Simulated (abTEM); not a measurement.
# How Li₃BrO diffracts electrons along [001]

Li₃BrO (space group Pm3̄m, No. 221), a = 4.014 Å. A parallel beam of 100 keV electrons enters along [001]; the intensities behind ever thicker crystals come from a multislice simulation (abTEM) with the atoms at rest. Each diffracted beam stands for itself alone; its equivalents by symmetry are as strong.

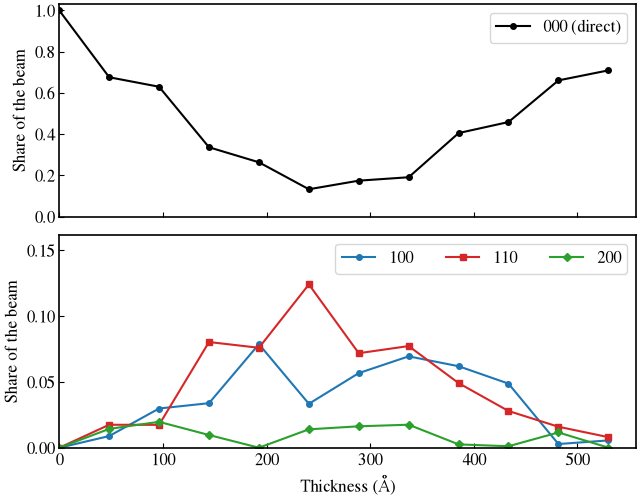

The direct beam falls to 13 % near 241 Å and is back at 71 % near 530 Å. This swing comes from repeated scattering: what leaves the direct beam returns to it further down. The strongest diffracted beam, 110, reaches 12.4 % at 241 Å. The potential includes the change by bonding. With free atoms instead, the largest difference among the thicknesses shown is on 000 at 385 Å: 77.2 instead of 40.5 %. The points lie 48 Å apart, so quicker swings would not show. The structure is taken as given: this run doesn't tell whether it is the form that the compound takes at room conditions.

The run (abTEM, diffraction pattern, Li3BrO) took 11 s on 1 thread of Arm Neoverse V1, shared host.
